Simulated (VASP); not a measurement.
# A slab model of 3 units of Li2O (111) on ZrC(111), part 2 of 4

How does 3 units of Li2O (111) on ZrC(111) behave as a surface?

VASP 6.6.1; PBEsol; plane waves and PAW (Zr_sv, C, Li, O).

So far. Step 2 (Relaxing the slab): The run used up its steps with a largest force of 0.13 eV/Å at its last finished step, so it is continued.

### Step 3. Going on with the relaxation

The relaxation goes on from its last finished geometry.

INCAR reads:

```
SYSTEM = Li6Zr4C3O3
PREC = Normal
ENCUT = 400
EDIFF = 1E-05
NELM = 120
ISMEAR = -1
SIGMA = 0.1
LREAL = Auto
ALGO = Fast
GGA = PS
NBANDS = 58
LORBIT = 11
LWAVE = .FALSE.
LCHARG = .FALSE.
KPAR = 4
IBRION = 2
NSW = 40
ISIF = 2
EDIFFG = -0.03
POTIM = 0.25
MAXMIX = 40
IDIPOL = 3
LDIPOL = .TRUE.
DIPOL = 0.5 0.5 0.529
```

POSCAR reads:

```
Li6Zr4C3O3
1.0
    3.2668333300      0.0000000000      0.0000000000
   -1.6334166600      2.8291606500      0.0000000000
    0.0000000000      0.0000000000     35.4668112194
Zr C Li O
4 3 6 3
Direct
    0.6666666700      0.3333333300      0.2679036796
    0.3333333300      0.6666666700      0.3415050543
    0.0000000000      0.0000000000      0.4156112629
    0.6666666700      0.3333333300      0.4905656083
    0.0000000000      0.0000000000      0.2998351612
    0.6666666700      0.3333333300      0.3787958784
    0.3333333300      0.6666666700      0.4576263132
    0.0000000033      0.9999999967      0.5532581684
    0.3333333333      0.6666666667      0.5874065732
    0.6666666633      0.3333333367      0.6266810105
    0.0000000033      0.9999999967      0.6646552243
    0.3333333333      0.6666666667      0.7027412374
    0.6666666633      0.3333333367      0.7395469533
    0.6666666633      0.3333333367      0.5685211911
    0.3333333333      0.6666666667      0.6450147194
    0.0000000033      0.9999999967      0.7211934024
```

KPOINTS reads:

```
Automatic mesh
0
Gamma
12 12 1
0 0 0
```

Potentials, in the order of the species: Zr_sv, C, Li and O (PBE family, release 64).

The run is started by

```sh
mpirun -np 4 vasp_std
```

What it wrote:

```text
[banner, memory and clock lines left out]
running    4 mpi-ranks, on    1 nodes
 distrk:  each k-point on    1 cores,    4 groups
 distr:  one band on    1 cores,    1 groups

 POSCAR found type information on POSCAR ZrC LiO
 POSCAR found :  4 types and      16 ions
 [... a notice as in an earlier step ...]

 LDA part: xc-table for (Slater+PW92), standard interpolation
 POSCAR, INCAR and KPOINTS ok, starting setup
 FFT: planning ... GRIDC
 FFT: planning ... GRID_SOFT
 FFT: planning ... GRID
 WAVECAR not read
 entering main loop
       N       E                     dE             d eps       ncg     rms          rms(c)
DAV:   1     0.649188196628E+03    0.64919E+03   -0.37269E+04  2476   0.107E+03
DAV:   2    -0.573518159727E+02   -0.70654E+03   -0.68148E+03  2708   0.334E+02
DAV:   3    -0.127809737623E+03   -0.70458E+02   -0.69514E+02  3150   0.906E+01
DAV:   4    -0.134838572609E+03   -0.70288E+01   -0.70100E+01  3856   0.238E+01
DAV:   5    -0.135288938314E+03   -0.45037E+00   -0.45031E+00  3296   0.430E+00    0.431E+01
RMM:   6    -0.377771095098E+03   -0.24248E+03   -0.22162E+02  3051   0.388E+01    0.578E+01
RMM:   7    -0.324345541692E+03    0.53426E+02   -0.12962E+02  2725   0.247E+01    0.333E+01
RMM:   8    -0.231891087033E+03    0.92454E+02   -0.74553E+01  2542   0.185E+01    0.315E+01
RMM:   9    -0.125131788836E+03    0.10676E+03   -0.28223E+01  2395   0.118E+01    0.211E+01
RMM:  10    -0.119723676558E+03    0.54081E+01   -0.62901E+00  2461   0.761E+00    0.125E+01
RMM:  11    -0.119552131799E+03    0.17154E+00   -0.84156E+00  2693   0.662E+00    0.792E+00
RMM:  12    -0.114435991966E+03    0.51161E+01   -0.26097E+00  2699   0.380E+00    0.504E+00
RMM:  13    -0.113827278502E+03    0.60871E+00   -0.14374E+00  2902   0.281E+00    0.332E+00
RMM:  14    -0.113884767764E+03   -0.57489E-01   -0.49568E-01  2895   0.159E+00    0.316E+00
RMM:  15    -0.114244444046E+03   -0.35968E+00   -0.40172E-01  2916   0.148E+00    0.435E+00
RMM:  16    -0.113264826295E+03    0.97962E+00   -0.21021E-01  2891   0.112E+00    0.144E+00
RMM:  17    -0.113169035316E+03    0.95791E-01   -0.24355E-01  3151   0.116E+00    0.678E-01
RMM:  18    -0.113169054520E+03   -0.19203E-04   -0.53405E-02  2794   0.711E-01    0.933E-01
RMM:  19    -0.113122081258E+03    0.46973E-01   -0.23747E-02  3208   0.450E-01    0.246E-01
RMM:  20    -0.113131944047E+03   -0.98628E-02   -0.87741E-03  3279   0.268E-01    0.569E-01
RMM:  21    -0.113117211311E+03    0.14733E-01   -0.98594E-03  3238   0.243E-01    0.211E-01
RMM:  22    -0.113110517252E+03    0.66941E-02   -0.65602E-03  3262   0.179E-01    0.901E-02
RMM:  23    -0.113110302887E+03    0.21437E-03   -0.19234E-03  3368   0.105E-01    0.838E-02
RMM:  24    -0.113109650824E+03    0.65206E-03   -0.10593E-03  3157   0.871E-02    0.871E-02
RMM:  25    -0.113109305901E+03    0.34492E-03   -0.98726E-04  3220   0.759E-02    0.627E-02
RMM:  26    -0.113108916876E+03    0.38902E-03   -0.68325E-04  3062   0.535E-02    0.524E-02
RMM:  27    -0.113108756393E+03    0.16048E-03   -0.36402E-04  2915   0.393E-02    0.406E-02
WARNING in EDDRMM: call to ZHEGV failed, returncode =   8  4     16
RMM:  28    -0.113108804983E+03   -0.48590E-04   -0.19403E-04  2656   0.300E-02    0.310E-02
RMM:  29    -0.113108755991E+03    0.48992E-04   -0.16140E-04  2625   0.253E-02    0.180E-02
RMM:  30    -0.113108745194E+03    0.10797E-04   -0.54958E-05  2112   0.170E-02    0.118E-02
RMM:  31    -0.113108749385E+03   -0.41904E-05   -0.47284E-05  2040   0.149E-02
   1 F= -.11310875E+03 E0= -.11301485E+03  d E =-.113109E+03
 curvature:   0.00 expect dE= 0.000E+00 dE for cont linesearch  0.000E+00
 trial: gam= 0.00000 g(F)=  0.852E-03 g(S)=  0.000E+00 ort = 0.000E+00 (trialstep = 0.100E+01)
 search vector abs. value=  0.852E-03
 bond charge predicted
       N       E                     dE             d eps       ncg     rms          rms(c)
DAV:   1    -0.113109146589E+03   -0.40139E-03   -0.70889E-02  2514   0.128E+00    0.637E-02
RMM:   2    -0.113109585733E+03   -0.43914E-03   -0.35884E-03  2360   0.209E-01    0.644E-02
RMM:   3    -0.113109723889E+03   -0.13816E-03   -0.28488E-04  2670   0.617E-02    0.798E-02
RMM:   4    -0.113109588179E+03    0.13571E-03   -0.87863E-05  2454   0.288E-02    0.440E-02
RMM:   5    -0.113109509634E+03    0.78544E-04   -0.43788E-05  2013   0.162E-02    0.132E-02
RMM:   6    -0.113109484099E+03    0.25536E-04   -0.15759E-05  1571   0.106E-02    0.103E-02
RMM:   7    -0.113109463577E+03    0.20522E-04   -0.13541E-05  1574   0.102E-02    0.699E-03
RMM:   8    -0.113109464293E+03   -0.71648E-06   -0.53919E-06  1263   0.654E-03
   2 F= -.11310946E+03 E0= -.11301570E+03  d E =-.714908E-03
[... from here on, the cycles between the ionic steps are left out ...]
   3 F= -.11310999E+03 E0= -.11301640E+03  d E =-.123898E-02
   4 F= -.11311062E+03 E0= -.11301710E+03  d E =-.629706E-03
   5 F= -.11311227E+03 E0= -.11301882E+03  d E =-.227694E-02
   6 F= -.11311386E+03 E0= -.11302036E+03  d E =-.386699E-02
   7 F= -.11311456E+03 E0= -.11302109E+03  d E =-.701112E-03
   8 F= -.11311631E+03 E0= -.11302295E+03  d E =-.245382E-02
[...]
WARNING in EDDRMM: call to ZHEGV failed, returncode =   6  3     23
   9 F= -.11311855E+03 E0= -.11302540E+03  d E =-.469426E-02
[...]
WARNING in EDDRMM: call to ZHEGV failed, returncode =   6  3     21
[...]
WARNING in EDDRMM: call to ZHEGV failed, returncode =   6  3     30
  10 F= -.11311730E+03 E0= -.11302456E+03  d E =-.344791E-02
  11 F= -.11311896E+03 E0= -.11302600E+03  d E =-.510614E-02
  12 F= -.11312005E+03 E0= -.11302711E+03  d E =-.108746E-02
  13 F= -.11312262E+03 E0= -.11302967E+03  d E =-.366200E-02
[...]
WARNING in EDDRMM: call to ZHEGV failed, returncode =   6  3     19
  14 F= -.11312488E+03 E0= -.11303198E+03  d E =-.592171E-02
[...]
WARNING in EDDRMM: call to ZHEGV failed, returncode =   6  3     37
  15 F= -.11312684E+03 E0= -.11303407E+03  d E =-.195725E-02
  16 F= -.11312884E+03 E0= -.11303628E+03  d E =-.395969E-02
  17 F= -.11313097E+03 E0= -.11303838E+03  d E =-.213024E-02
  18 F= -.11313178E+03 E0= -.11303920E+03  d E =-.293720E-02
  19 F= -.11313180E+03 E0= -.11303921E+03  d E =-.295274E-02
  20 F= -.11313202E+03 E0= -.11303946E+03  d E =-.317879E-02
  21 F= -.11313420E+03 E0= -.11304171E+03  d E =-.217861E-02
  22 F= -.11313484E+03 E0= -.11304218E+03  d E =-.281793E-02
  23 F= -.11313492E+03 E0= -.11304228E+03  d E =-.290012E-02
  24 F= -.11313713E+03 E0= -.11304472E+03  d E =-.221307E-02
[...]
WARNING in EDDRMM: call to ZHEGV failed, returncode =   8  4     17
  25 F= -.11313768E+03 E0= -.11304549E+03  d E =-.275494E-02
[...]
WARNING in EDDRMM: call to ZHEGV failed, returncode =   8  4     43
  26 F= -.11313971E+03 E0= -.11304806E+03  d E =-.203418E-02
  27 F= -.11313985E+03 E0= -.11304830E+03  d E =-.216935E-02
  28 F= -.11313992E+03 E0= -.11304854E+03  d E =-.224483E-02
  29 F= -.11314097E+03 E0= -.11304942E+03  d E =-.104459E-02
  30 F= -.11314123E+03 E0= -.11304956E+03  d E =-.131013E-02
  31 F= -.11314138E+03 E0= -.11304967E+03  d E =-.144020E-03
 trial-energy change:   -0.000144  1 .order   -0.000134   -0.000467    0.000199
 step:   2.5761(harm=  2.5761)  dis= 0.00271  next Energy=  -113.141396 (dE=-0.164E-03)
 bond charge predicted
       N       E                     dE             d eps       ncg     rms          rms(c)
DAV:   1    -0.113141395900E+03   -0.23188E-04   -0.10227E-02  2384   0.496E-01    0.368E-02
RMM:   2    -0.113141413189E+03   -0.17289E-04   -0.16574E-04  2082   0.646E-02    0.169E-02
RMM:   3    -0.113141414702E+03   -0.15130E-05   -0.13356E-05  1415   0.160E-02
  32 F= -.11314141E+03 E0= -.11304971E+03  d E =-.183009E-03
 curvature:  -1.85 expect dE=-0.887E-04 dE for cont linesearch -0.767E-06
 trial: gam= 0.34717 g(F)=  0.478E-04 g(S)=  0.000E+00 ort = 0.871E-05 (trialstep = 0.345E+01)
 search vector abs. value=  0.760E-04
 reached required accuracy - stopping structural energy minimisation
```

Elapsed: 7.3 min, on 4 MPI ranks of AMD EPYC 9R14 (Zen 4), shared host; peak memory 1.3 GiB; 29 min of CPU time.

Parts of OUTCAR (step 3):

```text
The static configuration has the point symmetry C_3v.

 Found     19 irreducible k-points:

   NELECT =      84.0000    total number of electrons

 dipolmoment           0.000000      0.000000     -0.138236 electrons x Angstroem

 E-fermi :   2.6209

 k-point     1 :       0.0000    0.0000    0.0000
  band No.  band energies     occupation
    ...
     38       0.2822      2.00000
     39       1.2906      2.00000
     40       1.2908      2.00000
     41       2.0568      1.99293
     42       2.5884      1.16114
     43       3.0571      0.02518
     44       3.5158      0.00026
     45       3.5158      0.00026
     46       3.8038      0.00001
     47       4.1198      0.00000
    ...

 k-point     2 :       0.0833   -0.0000    0.0000
  band No.  band energies     occupation
    ...
     38       0.4603      2.00000
     39       0.9086      2.00000
     40       1.2538      2.00000
     41       2.1236      1.98625
     42       2.7089      0.58626
     43       3.0024      0.04313
     44       3.2038      0.00587
     45       3.6498      0.00007
     46       3.8222      0.00001
     47       4.1974      0.00000
    ...

  Total        1.6902333      1.6902333     -2.4914978      0.0000000      0.0000000     -0.0000000
  in kB        8.2613404      8.2613403    -12.1776743      0.0000000      0.0000000     -0.0000000
  external PRESSURE =       1.4483355 kB  Pullay stress =       0.0000000 kB

 POSITION                                       TOTAL-FORCE (eV/Angst)
 -----------------------------------------------------------------------------------
      1.63342      0.94305      9.65489        -0.000000      0.000000      0.022836
     -0.00000      1.88611     12.26801         0.000000     -0.000000     -0.018676
      3.26683      0.00000     14.88004         0.000000      0.000000      0.015563
      1.63342      0.94305     17.52328         0.000000      0.000000     -0.010522
      3.26683      0.00000     10.79012         0.000000      0.000000     -0.000247
      1.63342      0.94305     13.58425        -0.000000      0.000000     -0.006756
     -0.00000      1.88611     16.36767        -0.000000      0.000000     -0.005498
     -1.63342      2.82916     19.61902         0.000000      0.000000      0.020053
      0.00000      1.88611     20.76700         0.000000      0.000000     -0.005309
      1.63342      0.94305     22.11686         0.000000     -0.000000     -0.001554
     -1.63342      2.82916     23.43476        -0.000000      0.000000     -0.014432
      0.00000      1.88611     24.76346         0.000000      0.000000      0.002406
      1.63342      0.94305     26.07071         0.000000      0.000000     -0.004661
      1.63342      0.94305     20.09783         0.000000      0.000000      0.002442
      0.00000      1.88611     22.73924        -0.000000      0.000000      0.001918
     -1.63342      2.82916     25.40264         0.000000     -0.000000      0.002437
 -----------------------------------------------------------------------------------
    total drift:                               -0.000217     -0.000209     -0.008592

  FREE ENERGIE OF THE ION-ELECTRON SYSTEM (eV)
  ---------------------------------------------------
  free  energy   TOTEN  =      -113.1414147024 eV

  energy  without entropy=     -112.9580015416  energy(sigma->0) =     -113.04970812

 reached required accuracy - stopping structural energy minimisation

 vacuum level on the upper side and lower side of the slab         4.113         6.834

 total charge
# of ion       s       p       d       tot
------------------------------------------
    1        2.211   5.991   1.757   9.959
    2        2.180   6.045   1.701   9.926
    3        2.182   6.046   1.702   9.930
    4        2.201   6.015   1.764   9.980
    5        0.889   1.504   0.000   2.393
    6        0.887   1.507   0.000   2.394
    7        0.889   1.494   0.000   2.384
    8        0.146   0.314   0.000   0.460
    9        0.133   0.283   0.000   0.415
   10        0.132   0.277   0.000   0.409
   11        0.132   0.275   0.000   0.407
   12        0.133   0.276   0.000   0.409
   13        0.107   0.208   0.000   0.315
   14        1.560   3.479   0.000   5.039
   15        1.556   3.496   0.000   5.052
   16        1.558   3.473   0.000   5.031
--------------------------------------------------
tot         16.895  40.683   6.923  64.501

[... 7 parts as in an earlier step ...]

[... 6 further parts left out ...]
```

The PAW data sets were made with PBE, which is usual practice but a small mismatch for other functionals. The run keeps the 6 symmetry operations of its start, so it cannot find a distortion of lower symmetry.

The steps of the relaxation (22 of 32):

| step | energy less that of the first step (eV) | largest force (eV/Å) |
| --- | --- | --- |
| 1 | 0.0000 | 0.1368 |
| 2 | -0.0007 | 0.0661 |
| 4 | -0.0019 | 0.0668 |
| 5 | -0.0035 | 0.0695 |
| 7 | -0.0058 | 0.1455 |
| 8 | -0.0076 | 0.0911 |
| 10 | -0.0086 | 0.3011 |
| 11 | -0.0102 | 0.1418 |
| 13 | -0.0139 | 0.0930 |
| 14 | -0.0161 | 0.1232 |
| 16 | -0.0201 | 0.0996 |
| 17 | -0.0222 | 0.0786 |
| 19 | -0.0230 | 0.1262 |
| 20 | -0.0233 | 0.0983 |
| 22 | -0.0261 | 0.1264 |
| 23 | -0.0262 | 0.0952 |
| 25 | -0.0289 | 0.1141 |
| 26 | -0.0310 | 0.0568 |
| 28 | -0.0312 | 0.0727 |
| 29 | -0.0322 | 0.0376 |
| 31 | -0.0326 | 0.0453 |
| 32 | -0.0327 | 0.0228 |

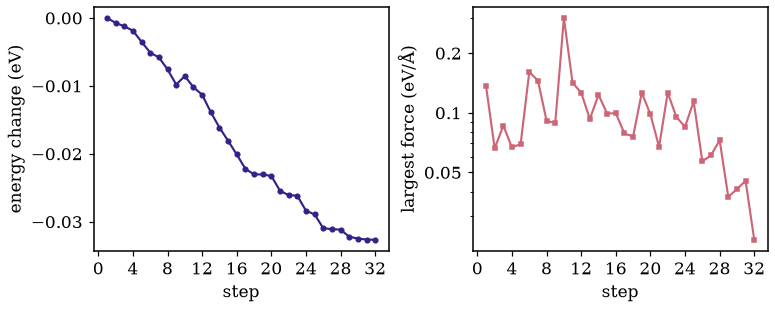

Energy and largest force along the relaxation.

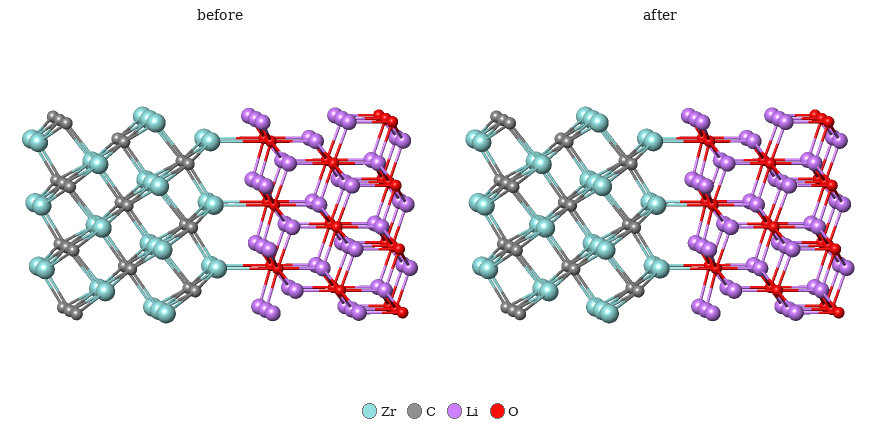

Before and after, at one scale. Bonds to atoms that aren't drawn are left out.

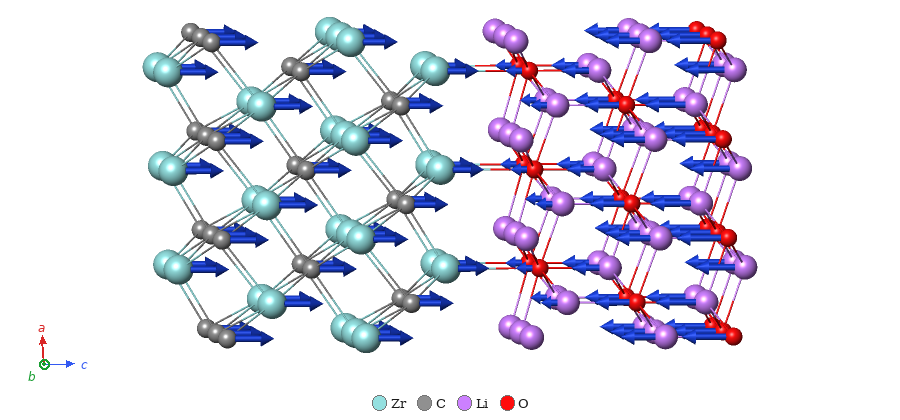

Displacements in the relaxation, exaggerated; the longest in the cell stands for 0.18 Å. Bonds to atoms that aren't drawn are left out. 3×2×1 cells are drawn. Some periodic images of atoms are drawn too.

The atoms that moved most (Å):

| atom | dx | dy | dz | length |
| --- | --- | --- | --- | --- |
| O16 | 0.000 | 0.000 | -0.176 | 0.176 |
| Li12 | 0.000 | 0.000 | -0.161 | 0.161 |
| Li13 | 0.000 | 0.000 | -0.159 | 0.159 |
| C5 | 0.000 | 0.000 | 0.156 | 0.156 |
| Zr2 | 0.000 | 0.000 | 0.156 | 0.156 |
| Zr1 | 0.000 | 0.000 | 0.153 | 0.153 |
| C6 | 0.000 | 0.000 | 0.150 | 0.150 |
| Zr3 | 0.000 | 0.000 | 0.140 | 0.140 |

Final coordinates:

```
Zr C Li O
1.0
     3.26683    0.00000    0.00000
    -1.63342    2.82916    0.00000
     0.00000    0.00000   35.46681
Zr C Li O
4 3 6 3
Direct
  0.66667 0.33333 0.27222
  0.33333 0.66667 0.34590
  0.00000 0.00000 0.41955
  0.66667 0.33333 0.49408
  0.00000 0.00000 0.30423
  0.66667 0.33333 0.38301
  0.33333 0.66667 0.46149
  0.00000 0.00000 0.55317
  0.33333 0.66667 0.58553
  0.66667 0.33333 0.62359
  0.00000 0.00000 0.66075
  0.33333 0.66667 0.69822
  0.66667 0.33333 0.73507
  0.66667 0.33333 0.56667
  0.33333 0.66667 0.64114
  0.00000 0.00000 0.71624
```

This step gave:

* electronic cycles: 233
* electrons: 84
* free energy (TOTEN): -113.1414 eV
* energy at zero smearing: -113.0497 eV
* Fermi energy: 2.621 eV
* metallic: yes
* dipole moment: 0, 0, -0.1382 e·Å

The run ended after 32 ionic steps, 0.033 eV below its first step, once the forces on the free atoms met EDIFFG = -0.03.

VASP counts the dipole in electrons times Å, so a positive number points the physical dipole along −c.

(Part 2 of 4 ends here.)

[Lines on the potential files, build, host, timing and source positions are cut from VASP's logs without a mark.]

[Logs are printed without paths, hosts, clocks, repeated set-up lines and the standing remarks that a program may print on its own settings, such as how far it seeks lower states.]

[Hosts, paths, dates, database ids (printed as entryN), source tags and the programs' standing remarks are cut or masked in the printed files.]

[Runs that stopped without an error message from VASP are left out.]

[In band tables of VASP the shares of atoms and orbitals are scaled to a sum of 1 inside the atoms' spheres.]
